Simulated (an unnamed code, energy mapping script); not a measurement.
## Spin model of CsCrCl3 in a distorted perovskite structure from collinear orders (octahedra turned by 12°)

Wanted: the magnetic order of CsCrCl3 in a distorted perovskite structure, its couplings and an estimate of its ordering temperature, by PBEsol+U (3.32 eV).

Main program and level: unnamed code; PBEsol with U = 3.32 eV on Cr d, ortho-atomic projectors; plane waves, U on orthogonalised atomic orbitals unless named otherwise, collinear spin, no spin–orbit coupling.

## (1) Starting point

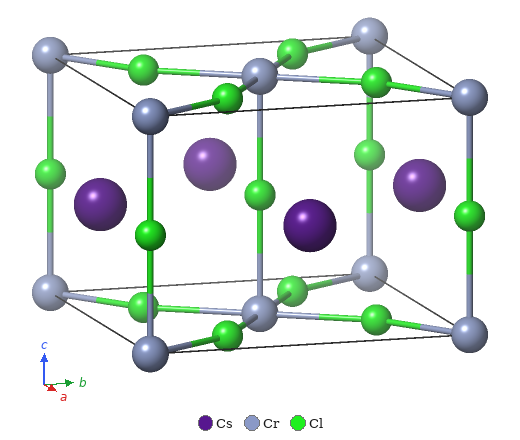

The starting structure, seen slightly off an axis (caesium purple, chromium light blue, chlorine green). Some periodic images of atoms are drawn too.

This cell was built for the study (perovskite prototype, lattice guessed from radii), not taken from an experiment; the compound need not form in this structure.

The parent cell was relaxed beforehand in the unnamed code under PBEsol with U = 3.15 eV on Cr d, ortho-atomic projectors, from parallel moments.

This cell differs from the relaxed one by: octahedra turned by 12°. The bonds from the magnetic cation to the anions keep their length, so the cell shrinks in the plane.

The U corrects the self-interaction that lets semilocal functionals spread d and f electrons too far. Its value here is typed, not computed.

## (2) One set of occupation matrices for all orders

A corrected shell can settle in several orbital fillings. One parallel run, with an occupation width a fifth wider than the orders use, therefore is to supply the occupation matrices. All orders start from them.

input.yaml

```yaml
crystal:
  lattice:
    - [4.8935576305, 4.8935576305, 0.0]
    - [-4.8935576305, 4.8935576305, 0.0]
    - [0.0, 0.0, 5.002882619]
  atoms:
    - { symbol: Cs, position: [0.0, 0.5, 0.5] }
    - { symbol: Cs, position: [0.5, 0.0, 0.5] }
    - { symbol: Cr, position: [0.0, 0.0, 0.0], spin: 3.0 }
    - { symbol: Cr, position: [0.5, 0.5, 0.0], spin: 3.0 }
    - { symbol: Cl, position: [0.0, 0.0, 0.5] }
    - { symbol: Cl, position: [0.5, 0.5, 0.5] }
    - { symbol: Cl, position: [0.30313914, 0.19686086, 0.0] }
    - { symbol: Cl, position: [0.69686086, 0.80313914, 0.0] }
    - { symbol: Cl, position: [0.19686086, 0.69686086, 0.0] }
    - { symbol: Cl, position: [0.80313914, 0.30313914, 0.0] }
magnetization:
  spin_polarized: true
kpoints:
  mp_grid: { grid: [5, 5, 7] }
hamiltonian:
  xc: pbesol
  hubbard:
    sites: [{ species: Cr, l: d, u_eff: 3.32 }]
    projectors: ortho-atomic
scf:
  occupations: { method: fermi_dirac, width: 0.06 }
output:
  eigenvalues: true
```

On the command line:

```sh
dft run input.yaml --threads 4 --pin off --max-ram 8192MiB --backend cpu --events-out ev --progress --plain --runs-dir out
```

Numbers of over 12 decimals in the logs are rounded to 6 here.

The program printed:

```text
Engine: dft, aarch64-unknown-linux-gnu
Pseudopotentials: kind: paw
Pseudopotential: Cs, paw, valence charge 9, recommended cutoff 420 eV (normal), Cs.paw
Pseudopotential: Cr, paw, valence charge 14, recommended cutoff 420 eV (normal), Cr.paw
Pseudopotential: Cl, paw, valence charge 7, recommended cutoff 420 eV (normal), Cl.paw
Functional definition: PBEsol
  exchange = pbesol_x
  correlation = pbesol_c
Crystal: 10 atoms, lattice volume = 239.607 Å³
Basis set: ecut = 420 eV, 4709 PW (Γ)
Bands: 57, of which v1, the nominal top of the filled ones, is band 44 counted from 1 (43 counted from 0)
Symmetry: 16 space group operations
Space group: P4/mbm (ITA 127), of the structure as read, at distance tolerance 6.2e-5 Å
Magnetic group: BNS 127.387 (UNI 1047), of the structure as read, at distance tolerance 6.2e-5 Å
k-points: 24 of 175
Non-local potential: Cs, projectors of the file, l = 0: 3, l = 1: 2, l = 2: 2, l = 3: 2
Non-local potential: Cr, projectors of the file, l = 0: 3, l = 1: 2, l = 2: 3, l = 3: 1
Non-local potential: Cl, projectors of the file, l = 0: 2, l = 1: 2, l = 2: 2
PAW form: soft (Blöchl's): semilocal exchange-correlation on the pseudo side does not see the compensation charge
PAW frozen core: Cs, regenerated for the run's functional, and the local potential with it (the file was generated under x = pbe(κ = 0.804, μ = 0.219515), c = pbe(β = 0.066725))
PAW frozen core: Cr, regenerated for the run's functional, and the local potential with it (the file was generated under x = pbe(κ = 0.804, μ = 0.219515), c = pbe(β = 0.066725))
PAW frozen core: Cl, regenerated for the run's functional, and the local potential with it (the file was generated under x = pbe(κ = 0.804, μ = 0.219515), c = pbe(β = 0.066725))
PAW one-centre angular grid: Cs, 194 points (default); XC on 64 Gauss nodes
PAW one-centre angular grid: Cr, 590 points (default); XC on 64 Gauss nodes
PAW one-centre angular grid: Cl, 110 points (default); XC on 64 Gauss nodes
Initial density: superposition of atomic densities (chi_scale 0.1, normalization cell, long waves kept (reshape's long-wave potential 0.00 eV rms))
Starting moments: Σ|m| = 6 μB on 2 of 10 sites
Initial wavefunctions: pseudopotential atomic-orbital guess
Functional: x = pbesol(κ = 0.804, μ = 0.123457), c = pbesol(β = 0.046)
SCF iter   1: F=—  HF=-24246.399838 eV  |F-HF|=—  |Δ(HF+E_count)|=         —  Δρ=4.73e-2 (↑4.73e-2 ↓2.30e-2)  dr2=8.94e0  dr2_m=1.63e0  M=8.000 μB ∫|m|=8.602 μB  β_m=1.00  ethr=3.10e-3  ⟨swp⟩=8.6  Hψ=11892  notcnv=0  defer=6
preconditioner: auto → Kerker (q_TF=auto, 2.309 Å⁻¹)  [metal: Δε(μ)=0.058 eV  Ē_g=9.865 eV  σ=0.060 eV  W_gap=0.23  n_scr=46 (ndim 8)  ℏωp=19.8 eV  f_vac=0.000  D(μ)=1.57/eV (n_scr^D=4)]
[...]
Symmetry: 8 space group operations
k-points: 36 of 175
[...]
spin=Collinear: Kerker preconditioning applied to the charge; magnetization (m = ρ↑ − ρ↓) channel mixes plain (no charge-response kernel on spin).
[...]
an SCF along what the orbitals of the run's state read of its open shells (or to have them read: on a GPU, or by another smearing), with 8 of the crystal's symmetry operations given up (36 k-points in place of 24), reached no lower state that the run goes on to. This is no proof of a minimum
[...]
spin=Collinear: Kerker preconditioning applied to the charge; magnetization (m = ρ↑ − ρ↓) channel mixes plain (no charge-response kernel on spin).
[...]
an SCF along what the orbitals of the run's state read of its open shells (or to have them read: on a GPU, or by another smearing), with 8 of the crystal's symmetry operations given up (36 k-points in place of 24), reached no lower state that the run goes on to. This is no proof of a minimum
SCF converged after 16 iterations
Magnetization: 8.0000 μB (48.0000 up, 40.0000 down)
Absolute magnetization: 8.6750 μB (∫|ρ↑−ρ↓|, with the PAW one-centre terms)
Spin contamination: 0.1780 ħ² per cell (⟨S²⟩ above its minimum at these occupations)
Per-site moments (μB) at R_I (Å): [(0.00199343, 1.302441), (0.00199343, 1.302441), (3.596662, 1.031845), (3.596662, 1.031845), (-0.035365, 1.031845), (-0.035365, 1.031845), (-0.040431, 1.031845), (-0.040431, 1.031845), (-0.040431, 1.031845), (-0.040431, 1.031845)]
Free energy (F): -24245.348812 eV
Harris-Foulkes:  -24245.348812 eV  (|F-HF|=1.10e-9)
Internal energy: -24245.329326 eV  (E = F + TS)
E sigma→0 (E₀):  -24245.339069 eV
Entropy (-TS):   -0.019486 eV (-1.949 meV/atom)
Fermi energy:    6.512334 eV
--- Per-component energies (eV) ---
  E_band       = -706.855069
  E_kinetic    = 1940.922187
  E_local      = -6242.289598  (includes V_loc(G=0)·N_el)
  E_nonlocal   = 411.391847
  E_hartree    = 2523.700635
  E_xc         = -1257.779884
  E_vxc        = -1334.860667  (∫ρ·V_xc dr)
  E_hubbard    = 2.511295  (on-site DFT+U / exact-exchange correction)
  E_vhub       = -10.433194  (the Hubbard potential's part of the band-sum identity)
  E_paw        = -16162.892691  (= ΣΔE_a)
  E_vpaw       = -518.991802  (= ΣTr[D̂ρ^β])
  E_aug_tail   = 0.001254  (compensation charges beyond the density's cutoff)
  E_ewald      = -5461.973282
  E_core_change = 1.078912  (= ΣΔE_core)
  E_smearing   = -0.019486  (= −TS)
  E_closure    = -0.000000  (closes the sum)
  Σ components = -24245.348812   (vs F -24245.348812, Δ=0.00e0)
--- Band table (eV; the first three rows and the last of 48) ---
  k-point 0 ↑: bands = [... 40 lower, 4.3421, 4.3421, 4.4078, 4.6890, 4.7661, 4.7661, 5.4571, 5.6074, ... 9 higher]
  k-point 1 ↑: bands = [... 40 lower, 4.1125, 4.3617, 4.3617, 4.7268, 4.8816, 4.8816, 5.6157, 5.8251, ... 9 higher]
  k-point 2 ↑: bands = [... 40 lower, 4.1216, 4.6785, 4.6785, 4.8054, 5.0687, 5.0687, 5.6391, 6.3147, ... 9 higher]
  k-point 23 ↓: bands = [... 40 lower, 10.1435, 10.2467, 10.6949, 10.7088, 10.7292, 10.7664, 10.9485, 11.0146, ... 9 higher]
Occupation matrices written to <dir>
```

It took 3.8 min on 4 threads of Arm Neoverse V2, shared host; peak memory 2.7 GiB.

This step gave:

| Item | Value |
| --- | --- |
| final state | ferromagnetic |
| electrons in the corrected shells | 4.655, 4.655 e |
| largest moment | 3.597 μB |

## (3) Order 1: parallel, cell A of 10 atoms

Each cell gets its own parallel run on the same mesh, so that most of the mesh error cancels in the differences.

This run holds the same structure in another cell (a 6.921 → 5.003 Å, c 5.003 → 6.921 Å).

input.yaml

```yaml
crystal:
  lattice:
    - [0.0, 0.0, 5.002882619]
    - [4.8935576305, 4.8935576305, 0.0]
    - [-4.8935576305, 4.8935576305, 0.0]
  atoms:
    - { symbol: Cs, position: [0.5, 0.0, 0.5] }
    - { symbol: Cs, position: [0.5, 0.5, 0.0] }
    - { symbol: Cr, position: [0.0, 0.0, 0.0], spin: 3.0 }
    - { symbol: Cr, position: [0.0, 0.5, 0.5], spin: 3.0 }
    - { symbol: Cl, position: [0.5, 0.0, 0.0] }
    - { symbol: Cl, position: [0.5, 0.5, 0.5] }
    - { symbol: Cl, position: [0.0, 0.30313914, 0.19686086] }
    - { symbol: Cl, position: [0.0, 0.69686086, 0.80313914] }
    - { symbol: Cl, position: [0.0, 0.19686086, 0.69686086] }
    - { symbol: Cl, position: [0.0, 0.80313914, 0.30313914] }
magnetization:
  spin_polarized: true
kpoints:
  mp_grid: { grid: [7, 5, 5] }
hamiltonian:
  xc: pbesol
  hubbard:
    sites:
      - { species: Cr, l: d, u_eff: 3.32 }
      - { site: 2, l: d, u_eff: 3.32, starting_ns: [{ spin: up, occupation_matrix: cr3_major }, { spin: down, occupation_matrix: cr3_minor }] }
      - { site: 3, l: d, u_eff: 3.32, starting_ns: [{ spin: up, occupation_matrix: cr4_major }, { spin: down, occupation_matrix: cr4_minor }] }
    projectors: ortho-atomic
    occupation_matrices:
      cr3_major:
        matrix:
          - [0.676, 0.0, 0.0, 0.0, 0.0]
          - [0.0, 0.993, 0.0, 0.0, 0.0]
          - [0.0, 0.0, 0.993, 0.0, 0.0]
          - [0.0, 0.0, 0.0, 0.738, 0.126]
          - [0.0, 0.0, 0.0, 0.126, 0.93]
      cr3_minor:
        matrix:
          - [0.105, 0.0, 0.0, 0.0, 0.0]
          - [0.0, 0.038, 0.0, 0.0, 0.0]
          - [0.0, 0.0, 0.038, 0.0, 0.0]
          - [0.0, 0.0, 0.0, 0.098, -0.024]
          - [0.0, 0.0, 0.0, -0.024, 0.045]
      cr4_major:
        matrix:
          - [0.676, 0.0, 0.0, 0.0, 0.0]
          - [0.0, 0.993, 0.0, 0.0, 0.0]
          - [0.0, 0.0, 0.993, 0.0, 0.0]
          - [0.0, 0.0, 0.0, 0.738, -0.126]
          - [0.0, 0.0, 0.0, -0.126, 0.93]
      cr4_minor:
        matrix:
          - [0.105, 0.0, 0.0, 0.0, 0.0]
          - [0.0, 0.038, 0.0, 0.0, 0.0]
          - [0.0, 0.0, 0.038, 0.0, 0.0]
          - [0.0, 0.0, 0.0, 0.098, 0.024]
          - [0.0, 0.0, 0.0, 0.024, 0.045]
scf:
  occupations: { method: fermi_dirac, width: 0.05 }
output:
  eigenvalues: true
```

The program printed:

```text
[...]
Crystal: 10 atoms, lattice volume = 239.607 Å³
Basis set: ecut = 420 eV, 4709 PW (Γ)
Bands: 57, of which v1, the nominal top of the filled ones, is band 44 counted from 1 (43 counted from 0)
Symmetry: 16 space group operations
[...]
k-points: 24 of 175
[...]
Starting moments: Σ|m| = 6 μB on 2 of 10 sites
[...]
SCF iter   1: F=—  HF=-24246.960799 eV  |F-HF|=—  |Δ(HF+E_count)|=         —  Δρ=4.47e-2 (↑4.47e-2 ↓2.34e-2)  dr2=7.89e0  dr2_m=1.58e0  M=8.000 μB ∫|m|=8.562 μB  β_m=1.00  ethr=3.10e-3  ⟨swp⟩=8.7  Hψ=11872  notcnv=0  defer=7
[...]
SCF iter   7: F=—  HF=-24245.328373 eV  |F-HF|=—  |Δ(HF+E_count)|=   2.07e-2  Δρ=4.73e-4 (↑4.73e-4 ↓3.74e-4)  dr2=2.42e-3  dr2_m=2.33e-5  M=8.000 μB ∫|m|=8.671 μB  β_m=0.30  ethr=1.76e-5  ⟨swp⟩=2.1  Hψ=4755  notcnv=0  defer=200
[...]
spin-set hold released at iteration 7 (site moments contracting): the magnetisation degrees of freedom join the quasi-Newton model from the next iteration; the mixer history was flushed
SCF iter   8: F=—  HF=-24245.336885 eV  |F-HF|=—  |Δ(HF+E_count)|=   8.51e-3  Δρ=3.25e-4 (↑3.25e-4 ↓2.97e-4)  dr2=1.61e-3  dr2_m=1.69e-5  M=8.000 μB ∫|m|=8.675 μB  β_m=0.65  ethr=2.75e-6  ⟨swp⟩=2.0  Hψ=3143  notcnv=0  defer=200
[...]
SCF iter  14: F=-24245.345823 eV  HF=-24245.345823 eV  |F-HF|=9.23e-9  |Δ(HF+E_count)|=   4.04e-8  Δρ=2.53e-6 (↑2.53e-6 ↓1.61e-6)  dr2=6.55e-8  dr2_m=1.26e-9  M=8.000 μB ∫|m|=8.680 μB  ethr=1.14e-10  ⟨swp⟩=11.9  Hψ=10202  notcnv=0
SCF 1 converged in 14 iterations: F = -24245.345823 eV  dr2 = 6.55e-8
[...]
SCF converged after 14 iterations
Magnetization: 8.0000 μB (48.0000 up, 40.0000 down)
Absolute magnetization: 8.6755 μB (∫|ρ↑−ρ↓|, with the PAW one-centre terms)
[...]
Per-site moments (μB) at R_I (Å): [(0.00199582, 1.302441), (0.00199582, 1.302441), (3.596745, 1.031845), (3.596745, 1.031845), (-0.035471, 1.031845), (-0.035471, 1.031845), (-0.040431, 1.031845), (-0.040431, 1.031845), (-0.040431, 1.031845), (-0.040431, 1.031845)]
Free energy (F): -24245.345823 eV
[...]
Internal energy: -24245.332156 eV  (E = F + TS)
E sigma→0 (E₀):  -24245.338989 eV
Entropy (-TS):   -0.013667 eV (-1.367 meV/atom)
Fermi energy:    6.512367 eV
[...]
--- Specified on-site occupations, and those of the state reported ---
  electrons in the specified blocks: 9.3080 specified, 9.3110 found
  site 3 (l=d) ↑: largest change of an orbital's occupation 0.0019; electrons 4.3300 specified, 4.3313 found; spectral distance 0.0016
[...]
site 2 (l=d) ↓: largest change of an orbital's occupation 0.0007; electrons 0.3240 specified, 0.3242 found; spectral distance 0.0008
[...]
--- Band table (eV; the first three rows and the last of 48) ---
  k-point 0 ↑: bands = [... 40 lower, 4.3421, 4.3421, 4.4077, 4.6900, 4.7659, 4.7659, 5.4608, 5.6042, ... 9 higher]
  k-point 1 ↑: bands = [... 40 lower, 4.1695, 4.3285, 4.4152, 4.7461, 4.7585, 4.7768, 5.5104, 5.6837, ... 9 higher]
  k-point 2 ↑: bands = [... 40 lower, 4.3750, 4.4356, 4.5455, 4.7110, 4.7261, 4.7286, 5.5867, 5.6468, ... 9 higher]
  k-point 23 ↓: bands = [... 40 lower, 10.1447, 10.2477, 10.6948, 10.7097, 10.7301, 10.7683, 10.9483, 11.0144, ... 9 higher]
Occupation matrices written to <dir>
```

The job ended after 14 s (4 threads; peak memory 1.1 GiB).

Spin moment in the sphere by atom:

```
atom  spin moment in the sphere (μB)
 Cs1                            0.00
 Cs2                            0.00
 Cr3                            3.60
 Cr4                            3.60
 Cl5                           -0.04
 Cl6                           -0.04
 Cl7                           -0.04
 Cl8                           -0.04
 Cl9                           -0.04
Cl10                           -0.04
```

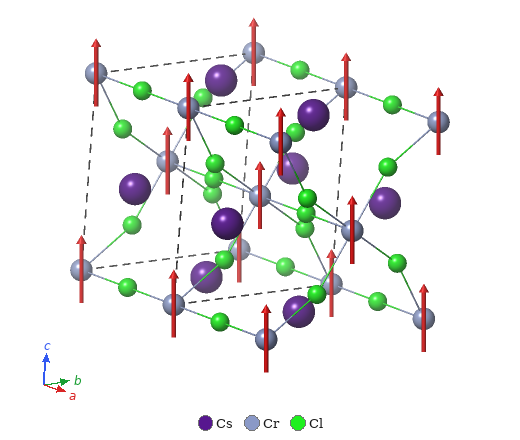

Spin moment in the sphere as arrows, the longest 3.60 μB. Up and down stand for the sign. Arrows give size and sign along the axis of quantisation, drawn up and down the page. 2×1×1 cells are drawn. Some periodic images of atoms are drawn too.

The run ends ferromagnetic.

(Part 1 of 2 ends here.)

[Logs and program files are shortened in this print: banners, set-up blocks, solver, clock and traceback lines can be left out without a mark of their own.]

[Logs are printed without paths, hosts, clocks, repeated set-up lines and the standing remarks that a program may print on its own settings, such as how far it seeks lower states.]

[Hosts, paths, dates, database ids (printed as entryN), source tags and the programs' standing remarks are cut or masked in the printed files.]

[Where a cell is said to come from a database of computed structures, the database is the Materials Project.]
